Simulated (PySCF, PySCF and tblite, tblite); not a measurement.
# C4H8: conformers and averaged spectra

Aim: find the conformers of C4H8 (`C=CCC`), weigh them, and average their properties.

Programs: PySCF 2.14.0 with density-fitted response routines of our own, and tblite 0.8.0. All values are computed, except where a source is named. Atoms count from 0 throughout.

## Step 1: The starting structure

12 atoms, charge 0, multiplicity 1; geometry from: MMFF94s geometry.

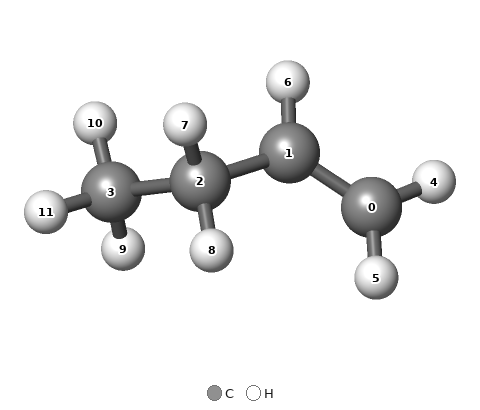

The starting geometry (carbon grey, hydrogen white), atoms numbered.

## Step 2: GFN2-xTB relaxation, conformer 1

Job settings and geometry (Å):

```
{"job": {"xc": "GFN2-xTB", "basis": "xTB", "kind": "relax"}, "charge": 0, "multiplicity": 1}
C      1.885500     0.440100    -0.614300
C      0.735100     0.596100     0.068200
C     -0.219300    -0.524700     0.357100
C     -1.590700    -0.230900    -0.270800
H      2.540500     1.284000    -0.769200
H      2.165500    -0.515700    -1.033800
H      0.492900     1.574900     0.477000
H     -0.329600    -0.628800     1.442900
H      0.155200    -1.478500    -0.029700
H     -1.523500    -0.144200    -1.346700
H     -2.023500     0.685800     0.132300
H     -2.286800    -1.058700    -0.036600
```

The run is started by

```
$ OMP_NUM_THREADS=1 python ens_run.py task.json out
```

This one command runs the whole study; its stages follow in the order run.

The log of the run:

```text
step      E/eV     max force
  0    -342.98262    1.577
  1    -343.00219    1.428
  2    -343.01953    0.228
  3    -343.02267    0.142
  4    -343.02518    0.087
  5    -343.02560    0.082
  6    -343.02642    0.067
  7    -343.02668    0.046
  8    -343.02685    0.027
  9    -343.02685    0.027
 10    -343.02690    0.025
 11    -343.02707    0.046
 12    -343.02713    0.035
 13    -343.02724    0.042
 14    -343.02745    0.042
 15    -343.02754    0.027
 16    -343.02766    0.026
 17    -343.02773    0.022
 18    -343.02779    0.022
 19    -343.02782    0.024
 20    -343.02785    0.017
 21    -343.02787    0.010
 22    -343.02788    0.010
 23    -343.02790    0.012
 24    -343.02791    0.012
 25    -343.02792    0.011
 26    -343.02793    0.009
 27    -343.02794    0.009
 28    -343.02794    0.008
 29    -343.02795    0.007
 30    -343.02795    0.006
 31    -343.02796    0.006
 32    -343.02796    0.005
 33    -343.02797    0.006
 34    -343.02797    0.007
 35    -343.02798    0.005
 36    -343.02798    0.004
 37    -343.02798    0.004
 38    -343.02798    0.005
 39    -343.02799    0.004
 40    -343.02799    0.006
 41    -343.02799    0.007
 42    -343.02800    0.007
 43    -343.02800    0.008
 44    -343.02801    0.009
 45    -343.02803    0.012
 46    -343.02804    0.014
 47    -343.02805    0.012
 48    -343.02807    0.011
 49    -343.02808    0.010
 50    -343.02810    0.011
 51    -343.02811    0.008
 52    -343.02812    0.006
 53    -343.02812    0.007
 54    -343.02813    0.007
 55    -343.02813    0.004
 56    -343.02813    0.002
```

The energy fell by 0.046 eV, and the atoms moved 0.04 Å (root mean square).

**GFN2-xTB relaxation, conformer 2**

Job settings and geometry (Å):

```
{"job": {"xc": "GFN2-xTB", "basis": "xTB", "kind": "relax"}, "charge": 0, "multiplicity": 1}
C      1.749400    -0.244700    -0.189900
C      0.619800    -0.864300     0.195000
C     -0.785700    -0.400600     0.047300
C     -0.993900     0.954300    -0.653200
H      2.713600    -0.691500    -0.006500
H      1.720000     0.719600    -0.692200
H      0.733800    -1.829800     0.697100
H     -1.244900    -0.344400     1.044200
H     -1.339600    -1.164500    -0.517100
H     -0.601300     0.932400    -1.661000
H     -0.505600     1.752500    -0.092700
H     -2.064300     1.180300    -0.702300
```

The log of the run:

```text
step      E/eV     max force
  0    -342.95711    1.580
  1    -342.97450    1.269
  2    -342.98767    0.244
  3    -342.98984    0.154
  4    -342.99200    0.090
  5    -342.99258    0.082
  6    -342.99361    0.085
  7    -342.99417    0.078
  8    -342.99462    0.060
  9    -342.99490    0.053
 10    -342.99526    0.058
 11    -342.99573    0.085
 12    -342.99632    0.084
 13    -342.99691    0.075
 14    -342.99743    0.068
 15    -342.99784    0.050
 16    -342.99811    0.039
 17    -342.99811    0.039
 18    -342.99820    0.023
 19    -342.99827    0.041
 20    -342.99830    0.028
 21    -342.99832    0.020
 22    -342.99834    0.010
 23    -342.99835    0.011
 24    -342.99836    0.007
 25    -342.99836    0.006
 26    -342.99836    0.006
 27    -342.99837    0.006
 28    -342.99837    0.005
 29    -342.99837    0.005
 30    -342.99837    0.005
 31    -342.99837    0.006
 32    -342.99838    0.004
 33    -342.99838    0.003
```

Relaxing gained 0.041 eV and moved the atoms by 0.04 Å on average (rms).

## Step 3: DFT optimisation, start 1: PBE0-D3(BJ)/def2-SVP

Job settings and geometry (Å):

```
{"job": {"kind": "geom", "xc": "PBE0", "basis": "def2-SVP", "d3": "d3bj", "grid": 1, "maxiter": 40}, "charge": 0, "multiplicity": 1}
C      1.875157     0.444123    -0.598679
C      0.740586     0.582234     0.060112
C     -0.220405    -0.528004     0.343439
C     -1.596277    -0.232485    -0.252859
H      2.535646     1.274464    -0.783052
H      2.196002    -0.512274    -0.979028
H      0.439625     1.554810     0.429167
H     -0.320751    -0.643833     1.426908
H      0.164987    -1.464810    -0.063341
H     -1.524680    -0.129568    -1.333414
H     -1.997973     0.693111     0.154040
H     -2.290719    -1.038454    -0.026963
```

The log of the run:

```text
step      E/eV     max force
  0     -4269.76492   0.8206
  1     -4269.80717   0.1625
  2     -4269.80771   0.0086
```

Wall time 7.5 s (1 thread of Arm Neoverse V1, shared host); peak memory 0.43 GiB.

Gain 0.043 eV; displacement 0.03 Å root mean square.

## Step 4: DFT optimisation, start 2: PBE0-D3(BJ)/def2-SVP

Job settings and geometry (Å):

```
{"job": {"kind": "geom", "xc": "PBE0", "basis": "def2-SVP", "d3": "d3bj", "grid": 1, "maxiter": 40}, "charge": 0, "multiplicity": 1}
C      1.705742    -0.228241    -0.194478
C      0.620380    -0.864843     0.202633
C     -0.797006    -0.404515     0.048638
C     -1.053685     0.506987    -1.143743
H      2.687936    -0.641626    -0.037974
H      1.671103     0.726331    -0.689995
H      0.716544    -1.824581     0.697126
H     -1.087791     0.111765     0.969670
H     -1.435058    -1.291280    -0.027937
H     -0.806219     0.000917    -2.073764
H     -0.457597     1.413289    -1.069139
H     -2.103549     0.789777    -1.176782
```

The log of the run:

```text
step      E/eV     max force
  0     -4269.72330   0.7941
  1     -4269.78612   0.1958
  2     -4269.79321   0.5206
  3     -4269.79942   0.3885
  4     -4269.80264   0.3169
  5     -4269.81290   0.2586
  6     -4269.81536   0.1541
  7     -4269.81718   0.0479
  8     -4269.81840   0.0682
  9     -4269.81867   0.0173
```

Run time: 23 s. Hardware: 1 thread of Arm Neoverse V1, shared host; peak memory 0.44 GiB.

The energy fell by 0.095 eV, and the atoms moved 0.26 Å (root mean square).

## Step 5: Shieldings, conformer 1: PBE0/pcSseg-1

Job settings and geometry (Å):

```
{"job": {"xc": "PBE0", "basis": "pcSseg-1", "kind": "nmr", "pop": true}, "charge": 0, "multiplicity": 1}
C      1.898681     0.446893    -0.601707
C      0.750716     0.580394     0.063729
C     -0.228807    -0.517688     0.336471
C     -1.609426    -0.241261    -0.251476
H      2.565734     1.296626    -0.770539
H      2.216386    -0.522134    -1.001157
H      0.471999     1.573601     0.441484
H     -0.324487    -0.647792     1.430041
H      0.167399    -1.469359    -0.054720
H     -1.559344    -0.143208    -1.346829
H     -2.032851     0.695294     0.145205
H     -2.314804    -1.052052    -0.014171
```

The log of the run:

```text
coarse grid: 9304 points
cycle   1  E = -156.9403808416  dE =  1.645e-01  |g| = 3.383e-01  |ddm| = 2.813e+00
cycle   2  E = -156.9390313419  dE =  1.349e-03  |g| = 3.559e-01  |ddm| = 5.807e-01
cycle   3  E = -156.9729461158  dE = -3.391e-02  |g| = 2.029e-02  |ddm| = 2.975e-01
cycle   4  E = -156.9729662410  dE = -2.013e-05  |g| = 1.749e-02  |ddm| = 2.936e-02
cycle   5  E = -156.9730388613  dE = -7.262e-05  |g| = 4.889e-03  |ddm| = 1.592e-02
cycle   6  E = -156.9730447231  dE = -5.862e-06  |g| = 1.094e-03  |ddm| = 4.146e-03
final grid: 87808 points
cycle   7  E = -156.9979130028  dE = -1.924e-05  |g| = 6.877e-03  |ddm| = 1.896e-02
cycle   8  E = -156.9979104936  dE =  2.509e-06  |g| = 7.610e-03  |ddm| = 1.134e-02
cycle   9  E = -156.9979255823  dE = -1.509e-05  |g| = 5.328e-04  |ddm| = 5.960e-03
cycle  10  E = -156.9979256449  dE = -6.254e-08  |g| = 2.076e-04  |ddm| = 5.476e-04
cycle  11  E = -156.9979256554  dE = -1.053e-08  |g| = 5.096e-05  |ddm| = 1.744e-04
cycle  12  E = -156.9979256560  dE = -6.069e-10  |g| = 1.239e-05  |ddm| = 4.584e-05
converged SCF energy = -156.9979256560

GIAO shielding tensors (ppm)
atom      isotropic    diamagn.    paramagn.     s11        s22        s33       span
  0 C       62.669     254.251    -191.582    -50.039     85.114    152.931    202.971
  1 C       34.160     256.697    -222.536    -90.989     42.456    151.014    242.004
  2 C      152.004     246.504     -94.500    141.383    146.299    168.331     26.948
  3 C      167.914     247.057     -79.144    157.605    162.403    183.734     26.129
  4 H       26.066      29.118      -3.052     23.266     25.079     29.853      6.587
  5 H       25.934      30.931      -4.997     22.713     25.444     29.645      6.932
  6 H       25.288      31.689      -6.401     23.048     24.685     28.133      5.084
  7 H       29.130      30.187      -1.057     25.158     27.833     34.399      9.241
  8 H       29.391      31.489      -2.098     25.697     28.823     33.652      7.954
  9 H       30.420      29.688       0.732     26.704     28.651     35.904      9.200
 10 H       30.240      29.667       0.573     26.513     28.341     35.865      9.353
 11 H       30.121      28.708       1.413     26.058     27.458     36.847     10.789
```

Wall time 5.5 s (1 thread of Arm Neoverse V1, shared host); peak memory 0.56 GiB.

In short: HOMO -7.37 eV, LUMO 0.42 eV; dipole 0.39 D.

## Step 6: Single-point energy, conformer 1: PBE0/def2-TZVP

Changed since step 5:

```diff
@@ -1,2 +1,2 @@
-{"job": {"xc": "PBE0", "basis": "pcSseg-1", "kind": "nmr", "pop": true}, "charge": 0, "multiplicity": 1}
+{"job": {"xc": "PBE0", "basis": "def2-TZVP", "kind": "sp"}, "charge": 0, "multiplicity": 1}
 C      1.898681     0.446893    -0.601707
```

The log of the run:

```text
coarse grid: 9304 points
cycle   1  E = -157.0469775545  dE =  1.562e-01  |g| = 3.637e-01  |ddm| = 2.286e+00
cycle   2  E = -157.0427994812  dE =  4.178e-03  |g| = 3.913e-01  |ddm| = 5.781e-01
cycle   3  E = -157.0833733283  dE = -4.057e-02  |g| = 2.418e-02  |ddm| = 3.239e-01
cycle   4  E = -157.0833800347  dE = -6.706e-06  |g| = 2.346e-02  |ddm| = 3.104e-02
cycle   5  E = -157.0835136638  dE = -1.336e-04  |g| = 5.062e-03  |ddm| = 1.648e-02
cycle   6  E = -157.0835200110  dE = -6.347e-06  |g| = 9.440e-04  |ddm| = 3.844e-03
final grid: 87808 points
cycle   7  E = -157.0737431562  dE = -4.353e-05  |g| = 6.996e-03  |ddm| = 5.136e-02
cycle   8  E = -157.0737404148  dE =  2.741e-06  |g| = 7.647e-03  |ddm| = 1.098e-02
cycle   9  E = -157.0737554187  dE = -1.500e-05  |g| = 5.927e-04  |ddm| = 5.540e-03
cycle  10  E = -157.0737554774  dE = -5.873e-08  |g| = 3.526e-04  |ddm| = 5.840e-04
cycle  11  E = -157.0737555084  dE = -3.102e-08  |g| = 5.737e-05  |ddm| = 2.365e-04
cycle  12  E = -157.0737555092  dE = -7.431e-10  |g| = 1.775e-05  |ddm| = 5.510e-05
converged SCF energy = -157.0737555092
```

It took 3.9 s on 1 thread of Arm Neoverse V1, shared host; peak memory 0.79 GiB.

In short: HOMO -7.35 eV, LUMO 0.34 eV; dipole 0.42 D.

## Step 7: Shieldings, conformer 2: PBE0/pcSseg-1

Job settings and geometry (Å):

```
{"job": {"xc": "PBE0", "basis": "pcSseg-1", "kind": "nmr", "pop": false}, "charge": 0, "multiplicity": 1}
C      1.697675    -0.317160    -0.315022
C      0.618553    -0.812690     0.292608
C     -0.808895    -0.450568     0.016652
C     -1.034178     0.579660    -1.075227
H      2.702464    -0.646920    -0.039196
H      1.626741     0.433028    -1.107146
H      0.764065    -1.563164     1.079619
H     -1.262670    -0.100716     0.961936
H     -1.358682    -1.378919    -0.223849
H     -0.640845     0.231745    -2.043268
H     -0.536942     1.533109    -0.837402
H     -2.106486     0.786574    -1.205449
```

The log of the run:

```text
coarse grid: 9304 points
cycle   1  E = -156.9389799258  dE =  1.777e-01  |g| = 3.476e-01  |ddm| = 2.852e+00
cycle   2  E = -156.9349024883  dE =  4.077e-03  |g| = 3.794e-01  |ddm| = 6.088e-01
cycle   3  E = -156.9730770652  dE = -3.817e-02  |g| = 1.956e-02  |ddm| = 3.182e-01
cycle   4  E = -156.9731206508  dE = -4.359e-05  |g| = 1.391e-02  |ddm| = 2.910e-02
cycle   5  E = -156.9731633114  dE = -4.266e-05  |g| = 5.399e-03  |ddm| = 1.412e-02
cycle   6  E = -156.9731702497  dE = -6.938e-06  |g| = 1.093e-03  |ddm| = 4.352e-03
final grid: 87808 points
cycle   7  E = -156.9978512164  dE = -2.741e-05  |g| = 7.333e-03  |ddm| = 2.514e-02
cycle   8  E = -156.9978462570  dE =  4.959e-06  |g| = 8.585e-03  |ddm| = 1.261e-02
cycle   9  E = -156.9978653721  dE = -1.912e-05  |g| = 9.233e-04  |ddm| = 6.925e-03
cycle  10  E = -156.9978655701  dE = -1.981e-07  |g| = 2.690e-04  |ddm| = 8.440e-04
cycle  11  E = -156.9978655883  dE = -1.820e-08  |g| = 4.787e-05  |ddm| = 2.500e-04
cycle  12  E = -156.9978655889  dE = -5.211e-10  |g| = 1.669e-05  |ddm| = 5.316e-05
converged SCF energy = -156.9978655889

GIAO shielding tensors (ppm)
atom      isotropic    diamagn.    paramagn.     s11        s22        s33       span
  0 C       65.732     255.324    -189.592    -48.773     76.269    169.701    218.474
  1 C       35.780     255.969    -220.190    -88.247     39.901    155.684    243.932
  2 C      156.181     247.383     -91.202    143.754    156.248    168.539     24.785
  3 C      173.781     247.775     -73.993    166.975    172.476    181.893     14.918
  4 H       25.963      29.174      -3.211     23.657     25.088     29.145      5.488
  5 H       26.044      31.958      -5.914     23.102     24.666     30.365      7.263
  6 H       24.974      30.850      -5.875     23.189     24.215     27.518      4.329
  7 H       29.201      30.482      -1.282     24.584     28.059     34.960     10.376
  8 H       29.201      29.655      -0.454     24.575     28.072     34.955     10.380
  9 H       30.228      29.978       0.251     26.573     28.051     36.061      9.488
 10 H       30.212      30.716      -0.504     26.530     28.096     36.011      9.481
 11 H       30.157      28.545       1.611     25.822     27.915     36.733     10.911
```

Wall time 4.6 s (1 thread of Arm Neoverse V1, shared host); peak memory 0.58 GiB.

Key values: HOMO -7.32 eV, LUMO 0.57 eV; dipole 0.48 D.

## Step 8: Single-point energy, conformer 2: PBE0/def2-TZVP

Changed since step 7:

```diff
@@ -1,2 +1,2 @@
-{"job": {"xc": "PBE0", "basis": "pcSseg-1", "kind": "nmr", "pop": false}, "charge": 0, "multiplicity": 1}
+{"job": {"xc": "PBE0", "basis": "def2-TZVP", "kind": "sp"}, "charge": 0, "multiplicity": 1}
 C      1.697675    -0.317160    -0.315022
```

The log of the run:

```text
coarse grid: 9304 points
cycle   1  E = -157.0454963212  dE =  1.695e-01  |g| = 3.733e-01  |ddm| = 2.296e+00
cycle   2  E = -157.0377313876  dE =  7.765e-03  |g| = 4.174e-01  |ddm| = 5.706e-01
cycle   3  E = -157.0835916260  dE = -4.586e-02  |g| = 2.118e-02  |ddm| = 3.166e-01
cycle   4  E = -157.0836728741  dE = -8.125e-05  |g| = 1.121e-02  |ddm| = 2.637e-02
cycle   5  E = -157.0836996519  dE = -2.678e-05  |g| = 4.934e-03  |ddm| = 1.056e-02
cycle   6  E = -157.0837054059  dE = -5.754e-06  |g| = 1.052e-03  |ddm| = 3.299e-03
final grid: 87808 points
cycle   7  E = -157.0736361617  dE = -5.719e-05  |g| = 7.366e-03  |ddm| = 6.459e-02
cycle   8  E = -157.0736306186  dE =  5.543e-06  |g| = 8.630e-03  |ddm| = 1.155e-02
cycle   9  E = -157.0736496845  dE = -1.907e-05  |g| = 1.135e-03  |ddm| = 6.046e-03
cycle  10  E = -157.0736499675  dE = -2.831e-07  |g| = 4.027e-04  |ddm| = 9.214e-04
cycle  11  E = -157.0736500076  dE = -4.010e-08  |g| = 6.562e-05  |ddm| = 3.100e-04
cycle  12  E = -157.0736500087  dE = -1.068e-09  |g| = 1.634e-05  |ddm| = 6.992e-05
cycle  13  E = -157.0736500088  dE = -6.514e-11  |g| = 3.794e-06  |ddm| = 1.677e-05
converged SCF energy = -157.0736500088
```

Wall time 4.4 s (1 thread of Arm Neoverse V1, shared host); peak memory 0.81 GiB.

In short: HOMO -7.30 eV, LUMO 0.48 eV; dipole 0.51 D.

## Step 9: Boltzmann average: properties at PBE0/pcSseg-1

Job settings and geometry (Å):

```
{"job": {"study": "conf", "smiles": "C=CCC", "search": {"seed": 7165, "n_embed": 90, "ff_keep": 14, "window": 4.0, "nmax": 5, "temps": [250, 273.15, 298.15, 323.15, 373.15], "t_ref": 298.15, "order": 0.002, "geom": true}, "level": {"nmr": {"xc": "PBE0", "basis": "pcSseg-1"}, "sp": {"xc": "PBE0", "basis": "def2-TZVP"}}, "kind": "conf"}, "charge": 0, "multiplicity": 1}
C      1.898681     0.446893    -0.601707
C      0.750716     0.580394     0.063729
C     -0.228807    -0.517688     0.336471
C     -1.609426    -0.241261    -0.251476
H      2.565734     1.296626    -0.770539
H      2.216386    -0.522134    -1.001157
H      0.471999     1.573601     0.441484
H     -0.324487    -0.647792     1.430041
H      0.167399    -1.469359    -0.054720
H     -1.559344    -0.143208    -1.346829
H     -2.032851     0.695294     0.145205
H     -2.314804    -1.052052    -0.014171
```

The log of the run:

```text
conformer  sym    E(xTB)   E(DFT)   G(298.15 K)  weight  dipole/D
    1     C1      0.000    0.082    0.000   0.7015    0.415
    2     Cs      0.627    0.000    0.506   0.2985    0.505

mean shielding (ppm) by class
class atoms           250 K   273.15 K   298.15 K   323.15 K   373.15 K
  0 C  0             63.578      63.58     63.583     63.586     63.593
  1 C  1             34.641     34.642     34.644     34.645     34.649
  2 C  2            153.244    153.247    153.251    153.255    153.264
  3 C  3            169.656     169.66    169.665    169.671    169.684
  4 H  4             26.036     26.036     26.035     26.035     26.035
  5 H  5             25.967     25.967     25.967     25.967     25.967
  6 H  6             25.195     25.195     25.195     25.194     25.194
  7 H  7,8           29.243     29.243     29.243     29.243     29.242
  8 H  9,10,11       30.242     30.242     30.242     30.242     30.242
```

Run time: 19 s. Hardware: 1 thread of Arm Neoverse V1, shared host. This counts the runs that the step sums up.

The search (ETKDG and KDG, MMFF94s, GFN2-xTB) embedded 90 structures, kept 2 distinct ones after the force field and 2 after xTB; 2 were carried on (window 4.0 kcal/mol at the search's own energies). Energies: PBE0/def2-TZVP with D3(BJ).

Conformer by conformer (298 K):

```csv
no.,group,mirror pair,ΔE xTB,ΔE DFT,ΔG,weight (%),μ (D),C0–C1–C2–C3 (°),"A, B, C (GHz)"
1,C1,yes,0.00,0.08,0.00,70.2,0.41,-120,"22.81, 4.14, 4.04"
2,Cs,no,0.63,0.00,0.51,29.8,0.51,0,"15.45, 5.56, 4.30"
```

Energies in kcal/mol. ΔG holds xTB vibrations and rotation, symmetry numbers and mirror pairs.

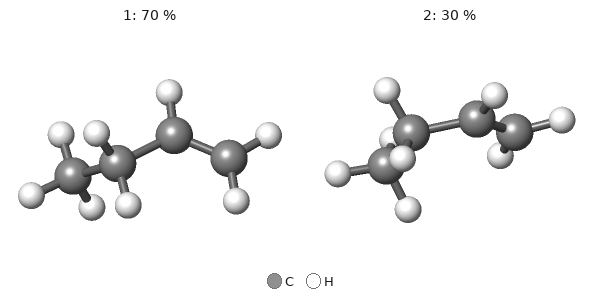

The conformers with their weights.

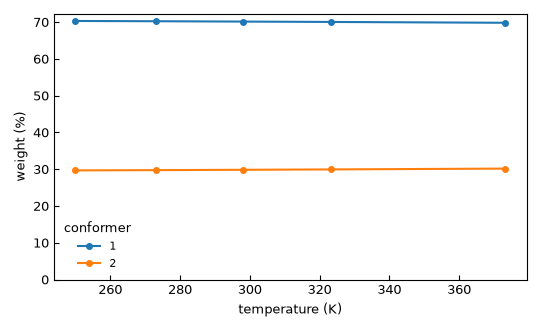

Weights against temperature.

Other ways of weighting, at the same temperature:

```csv
scheme,1,2,mean μ (D)
DFT free energy,70,30,0.44
"DFT energy, symmetry counted",64,36,0.45
DFT energy alone,47,53,0.46
"xTB energy, symmetry counted",85,15,0.43
xTB free energy,89,11,0.42
lowest conformer only,100,0,0.41
equal weights,50,50,0.46
```

Shifts against references run at the same level (13C TMS 184.4, 1H TMS 31.27 ppm of shielding), by class of atoms, at 298 K:

```csv
atoms,environment,no. 1,no. 2,average
C1,alkene CH,150.2,148.6,149.8
C0,terminal =CH2 carbon,121.7,118.7,120.8
C2,allylic sp3 CH2,32.4,28.2,31.2
C3,methyl carbon,16.5,10.6,14.7
H6,hydrogen on an alkene CH,5.98,6.29,6.07
H5,hydrogen on a terminal =CH2 carbon,5.33,5.22,5.30
H4,hydrogen on a terminal =CH2 carbon,5.20,5.30,5.23
"H7, H8",hydrogen on an allylic sp3 CH2,2.01,2.07,2.02
"H9, H10, H11",hydrogen on a methyl carbon,1.01,1.07,1.02
```

Effective distances for nuclear Overhauser effects, ⟨r⁻⁶⟩^(−1/6) over all pairs of two classes (Å): H4···H5 1.86; H4···H6 2.43; H7···H9 2.63; H6···H7 2.65; H5···H7 2.83; H5···H6 3.08; H5···H9 3.12; H6···H9 3.16.

(Part 1 of 3 ends here.)
